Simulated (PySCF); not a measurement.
**Geometry relaxation, with input and output: MgH₆O₃ (charge +2)**

System: MgH₆O₃, charge +2.
Method: PBE0-D3(BJ)/def2-SVPD geometry optimisation, gas phase (PySCF 2.14.0).

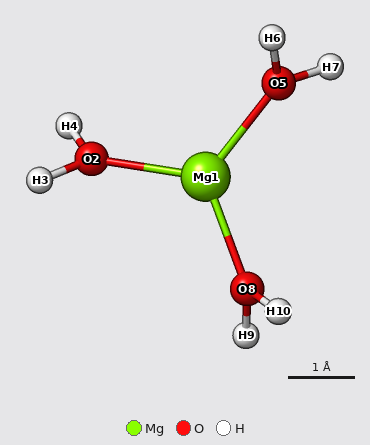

*The structure as given in the input (ball-and-stick view, seen at a tilt; atoms are numbered from 1 in the order of the input). Sticks mark near contacts.*

The input
```
{"job": {"xc": "PBE0", "basis": "def2-SVPD", "d3": "d3bj", "grid": 2, "kind": "geom", "shake": 0.01}, "charge": 2, "multiplicity": 1, "parts": [{"atoms": "0-0", "charge": 2, "multiplicity": 1}, {"atoms": "1-3", "charge": 0, "multiplicity": 1}, {"atoms": "4-6", "charge": 0, "multiplicity": 1}, {"atoms": "7-9", "charge": 0, "multiplicity": 1}]}
Mg     0.011927    -1.324500    -0.336418
O      1.682594    -0.588676    -0.186477
H      2.032169     0.184718    -0.667844
H      2.439510    -0.894312     0.394579
O     -1.085870    -1.471882     1.143085
H     -1.438327    -0.739653     1.707675
H     -1.401658    -2.292828     1.557495
O     -0.634196    -1.838829    -1.991092
H     -0.224301    -2.451463    -2.594962
H     -1.492129    -1.584967    -2.398215
```

The first line tells a small driver script what to run in PySCF; the rest is the geometry in Å.

Run on 1 CPU thread, shared host.

Launched with:
```bash
OMP_NUM_THREADS=1 python <driver script> task.json out
```

What the program printed
```
step   0  E = -428.27368706  max force = 0.053422
step   1  E = -428.28673948  max force = 0.004246
step   2  E = -428.28710206  max force = 0.003279
step   3  E = -428.28742698  max force = 0.000846
step   4  E = -428.28754450  max force = 0.001562
step   5  E = -428.28783750  max force = 0.003210
step   6  E = -428.28800188  max force = 0.002745
step   7  E = -428.28808854  max force = 0.000949
step   8  E = -428.28810201  max force = 0.000397
optimisation converged
```

Trajectory as extended XYZ (Å, eV, eV/Å), 9 frames, from step=0 to step=8
```
10
Properties=species:S:1:pos:R:3:forces:R:3 step=0 energy=-11653.92062
Mg    0.0119   -1.3245   -0.3364   -0.2170  -0.1258  -0.0097
O     1.6826   -0.5887   -0.1865    2.7471   0.4612   0.8137
H     2.0322    0.1847   -0.6678    0.0156  -0.1137   0.0549
H     2.4395   -0.8943    0.3946   -0.9557   0.4417  -0.7217
O    -1.0859   -1.4719    1.1431   -1.1810   0.4393   1.7508
H    -1.4383   -0.7397    1.7077    0.2663  -0.6057  -0.3952
H    -1.4017   -2.2928    1.5575   -0.0951   0.0100   0.0383
O    -0.6342   -1.8388   -1.9911   -1.4158   0.2973  -0.8954
H    -0.2243   -2.4515   -2.5950    0.3987  -0.6194  -0.7756
H    -1.4921   -1.5850   -2.3982    0.4367  -0.1850   0.1401
10
Properties=species:S:1:pos:R:3:forces:R:3 step=1 energy=-11654.27579
Mg    0.0094   -1.3264   -0.3319   -0.0471  -0.0074  -0.0168
O     1.7870   -0.5463   -0.1740    0.2183   0.1967  -0.0898
H     2.1364    0.2221   -0.6589   -0.0284  -0.0555  -0.0012
H     2.5147   -0.8442    0.3936    0.0718  -0.0337   0.1074
O    -1.1492   -1.4813    1.2329   -0.1031  -0.0835   0.2102
H    -1.4864   -0.7559    1.7839   -0.0045   0.0252   0.0363
H    -1.4734   -2.2990    1.6487   -0.0241   0.0344  -0.0398
O    -0.6699   -1.8688   -2.0805   -0.0824  -0.0990  -0.1541
H    -0.2593   -2.4864   -2.7085    0.0311   0.0279  -0.0352
H    -1.5197   -1.6162   -2.4775   -0.0318  -0.0051  -0.0171
10
Properties=species:S:1:pos:R:3:forces:R:3 step=2 energy=-11654.28566
Mg    0.0078   -1.3250   -0.3313   -0.0371   0.0002  -0.0089
O     1.7978   -0.5420   -0.1755    0.1686   0.0604   0.0029
H     2.1480    0.2171   -0.6720    0.0028  -0.0232  -0.0128
H     2.5225   -0.8321    0.4045   -0.0317   0.0198   0.0137
O    -1.1538   -1.4823    1.2450   -0.0553  -0.0164   0.1348
H    -1.4839   -0.7589    1.8043    0.0198   0.0002   0.0029
H    -1.4910   -2.2995    1.6496   -0.0262   0.0002  -0.0304
O    -0.6751   -1.8737   -2.0885   -0.0630  -0.0636  -0.0947
H    -0.2536   -2.4760   -2.7245    0.0241   0.0350  -0.0144
H    -1.5291   -1.6299   -2.4837   -0.0020  -0.0126   0.0070
10
Properties=species:S:1:pos:R:3:forces:R:3 step=3 energy=-11654.29450
Mg    0.0027   -1.3214   -0.3302   -0.0181   0.0114  -0.0014
O     1.8133   -0.5345   -0.1805   -0.0233  -0.0435   0.0151
H     2.1767    0.2006   -0.7015    0.0099   0.0032  -0.0307
H     2.5233   -0.8031    0.4271   -0.0304   0.0175   0.0076
O    -1.1596   -1.4863    1.2665    0.0421   0.0261  -0.0258
H    -1.4643   -0.7652    1.8431    0.0214  -0.0180   0.0039
H    -1.5303   -2.3014    1.6440   -0.0246  -0.0059  -0.0158
O    -0.6858   -1.8821   -2.0999    0.0135  -0.0027   0.0364
H    -0.2360   -2.4444   -2.7529    0.0049   0.0311  -0.0053
H    -1.5503   -1.6646   -2.4877    0.0047  -0.0191   0.0159
10
Properties=species:S:1:pos:R:3:forces:R:3 step=4 energy=-11654.29770
Mg   -0.0002   -1.3182   -0.3298   -0.0062   0.0129   0.0037
O     1.8170   -0.5327   -0.1837   -0.0803  -0.0611   0.0120
H     2.1885    0.1842   -0.7239    0.0175  -0.0048  -0.0172
H     2.5163   -0.7838    0.4436   -0.0269   0.0257  -0.0055
O    -1.1589   -1.4871    1.2739    0.0587   0.0219  -0.0675
H    -1.4449   -0.7716    1.8664    0.0219  -0.0067   0.0073
H    -1.5531   -2.3000    1.6315   -0.0209  -0.0107  -0.0125
O    -0.6890   -1.8853   -2.1016    0.0346   0.0203   0.0703
H    -0.2243   -2.4194   -2.7674    0.0066   0.0199  -0.0055
H    -1.5617   -1.6884   -2.4812   -0.0051  -0.0174   0.0149
10
Properties=species:S:1:pos:R:3:forces:R:3 step=5 energy=-11654.30567
Mg   -0.0101   -1.3074   -0.3302    0.0294   0.0107   0.0112
O     1.8187   -0.5292   -0.1942   -0.1651  -0.0776   0.0139
H     2.2255    0.1205   -0.7912    0.0202  -0.0095   0.0013
H     2.4793   -0.7144    0.4947   -0.0076   0.0251  -0.0235
O    -1.1510   -1.4913    1.2892    0.0660   0.0178  -0.1307
H    -1.3676   -0.7987    1.9355    0.0181  -0.0027   0.0144
H    -1.6247   -2.2872    1.5830   -0.0079  -0.0060   0.0032
O    -0.6953   -1.8927   -2.1011    0.0579   0.0697   0.1075
H    -0.1908   -2.3285   -2.8079    0.0011  -0.0072  -0.0061
H    -1.5943   -1.7735   -2.4500   -0.0120  -0.0204   0.0088
10
Properties=species:S:1:pos:R:3:forces:R:3 step=6 energy=-11654.31015
Mg   -0.0159   -1.2996   -0.3319    0.0454   0.0043   0.0108
O     1.8116   -0.5290   -0.1993   -0.1412  -0.0510   0.0108
H     2.2441    0.0718   -0.8288    0.0164  -0.0102   0.0116
H     2.4464   -0.6656    0.5240    0.0072   0.0175  -0.0248
O    -1.1415   -1.4934    1.2909    0.0297   0.0083  -0.1058
H    -1.3084   -0.8235    1.9747    0.0158   0.0028   0.0151
H    -1.6659   -2.2706    1.5467    0.0007  -0.0059   0.0103
O    -0.6953   -1.8934   -2.0968    0.0353   0.0713   0.0701
H    -0.1767   -2.2663   -2.8289    0.0046  -0.0190  -0.0025
H    -1.6086   -1.8327   -2.4227   -0.0141  -0.0181   0.0043
10
Properties=species:S:1:pos:R:3:forces:R:3 step=7 energy=-11654.31250
Mg   -0.0189   -1.2944   -0.3344    0.0360  -0.0020   0.0031
O     1.8003   -0.5297   -0.2006   -0.0488  -0.0069   0.0109
H     2.2491    0.0438   -0.8440    0.0055  -0.0047   0.0023
H     2.4230   -0.6406    0.5373    0.0101   0.0044  -0.0090
O    -1.1338   -1.4939    1.2847   -0.0142   0.0005  -0.0342
H    -1.2681   -0.8394    1.9905    0.0095  -0.0014   0.0100
H    -1.6821   -2.2596    1.5251    0.0051  -0.0002   0.0102
O    -0.6938   -1.8882   -2.0922    0.0003   0.0380   0.0029
H    -0.1721   -2.2354   -2.8349    0.0015  -0.0155   0.0026
H    -1.6140   -1.8649   -2.4037   -0.0050  -0.0122   0.0011
10
Properties=species:S:1:pos:R:3:forces:R:3 step=8 energy=-11654.31287
Mg   -0.0186   -1.2935   -0.3356    0.0197  -0.0051  -0.0002
O     1.7964   -0.5292   -0.1992   -0.0074   0.0086   0.0075
H     2.2460    0.0432   -0.8431    0.0016  -0.0025  -0.0015
H     2.4207   -0.6406    0.5373    0.0058   0.0005  -0.0020
O    -1.1329   -1.4936    1.2809   -0.0204   0.0003  -0.0033
H    -1.2612   -0.8411    1.9898    0.0064  -0.0032   0.0052
H    -1.6794   -2.2597    1.5240    0.0032   0.0003   0.0055
O    -0.6936   -1.8842   -2.0920   -0.0069   0.0170  -0.0149
H    -0.1729   -2.2377   -2.8325   -0.0012  -0.0090   0.0030
H    -1.6147   -1.8660   -2.4016   -0.0009  -0.0069   0.0008
```

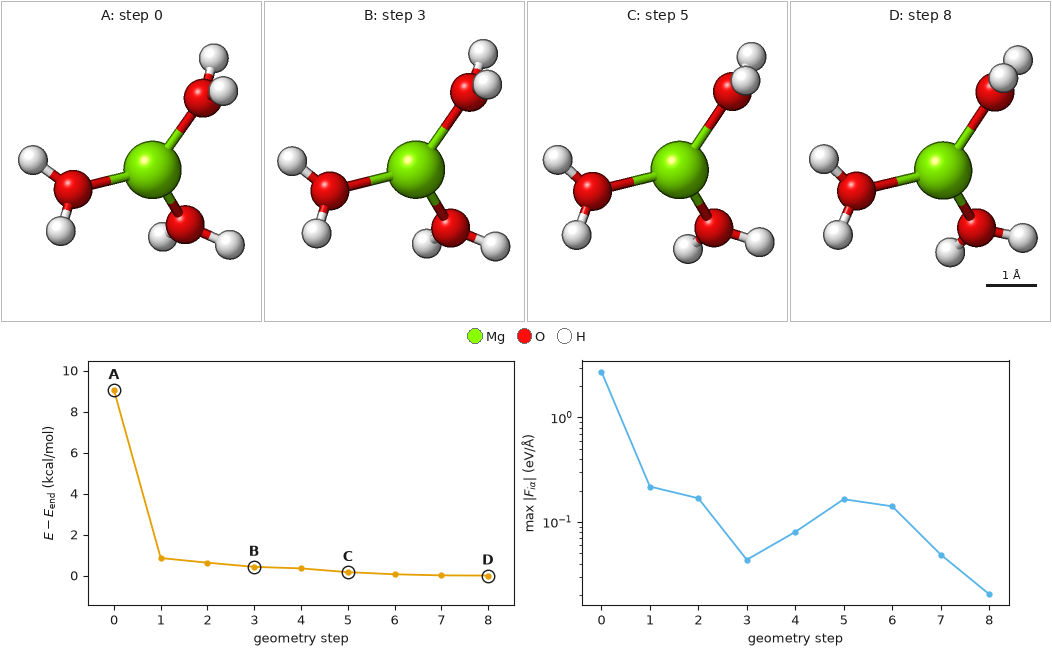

*Frames of the relaxation (ball-and-stick view, seen at a tilt) above the curves, on which the letters mark them (steps are counted from 0).*

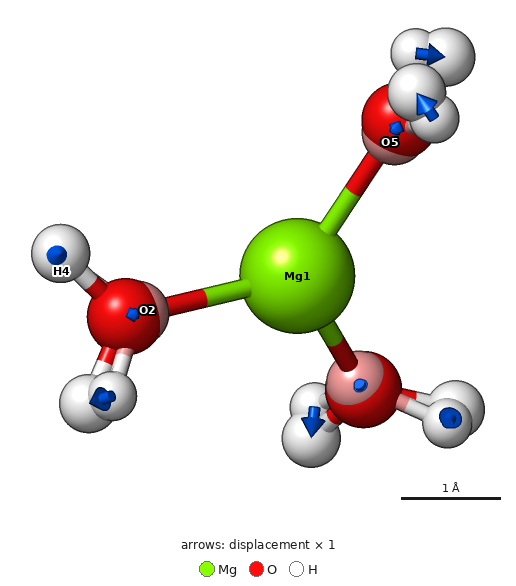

*Start (faint) and end (solid) with the displacements as blue arrows, at true length (ball-and-stick view, seen at a tilt). The two geometries are laid on each other by the best rigid fit.*

The largest moves after the best rigid fit, 0.32 Å, are those of H3, H6 and H9. By element the largest moves are H 0.32 Å, O 0.14 Å, Mg 0.04 Å. Among the contacts that change: Mg1–O2 1.832 → 1.974 Å, Mg1–O5 1.848 → 1.974 Å, O2–H4 1.002 → 0.972 Å, O8–H9 0.953 → 0.972 Å. The energy falls by 9.05 kcal/mol in 8 geometry steps. The largest force component goes from 2.7 to 0.02 eV/Å. (Atoms are counted from 1 in the order of the input.)

Results in brief

- outcome: converged
- total energy: −428.288102 hartree
- point group: C1
- wall time: 48 s
- peak memory: 0.57 GiB

Hardware used: one thread of Intel Xeon 6975P-C. The machine was shared with other jobs.
